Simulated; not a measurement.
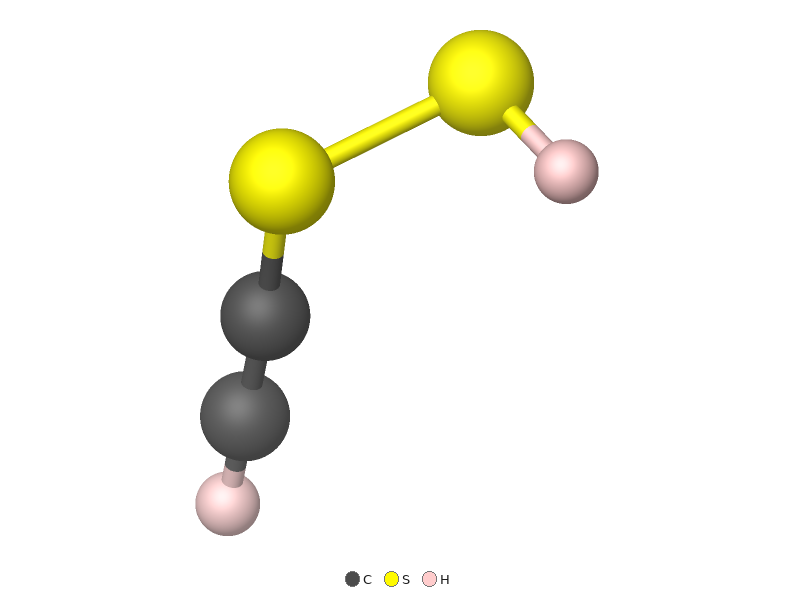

Rendered structure (ball-and-stick style).

The computed structure is the end point of a PBE-D4/def2-SVP optimisation. No frequency run is at hand to confirm it as a minimum.

Question: Count the atoms of each element.

Answer: C2H2S2, 6 atoms: 2 carbon, 2 hydrogen and 2 sulfur.

Question: How many bonds of each kind are drawn?

Answer: 1 C–C, 1 C–S, 1 C–H, 1 S–S, 1 S–H. Sticks follow a distance rule.

Question: What is the point group of this geometry?

Answer: C1.

Question: How many sets of symmetry-equivalent atoms are there?

Answer: 6: 1 C, 1 C, 1 S, 1 S, 1 H, 1 H.

The calculation behind this (6 atoms in its input) took 12 s (wall time) on 2 threads of Arm Neoverse V1. The host was shared, and the program was a development build.
